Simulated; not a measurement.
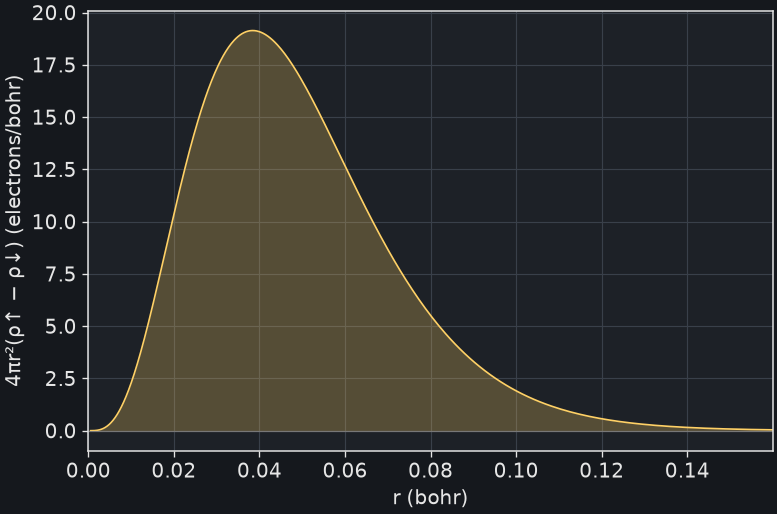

The americium ion Am⁹⁰⁺; electrons: [He] 2s2 2p1 (high spin). Computed with the in-house radial solver: scalar-relativistic Kohn-Sham, Slater X-alpha with alpha = 0.705, spin-polarised, spherical densities, point nucleus.

The plot shows the radial spin density.

**Read the plot.**

The curve integrates to 1 unpaired electron, held by 2p (+1). Its largest value, 19.1 electrons/bohr, lies near r = 0.038 bohr. Regions of the opposite sign are negligible.

Time and hardware: the run behind this took 0.07 s of wall time on one thread (processor not recorded).
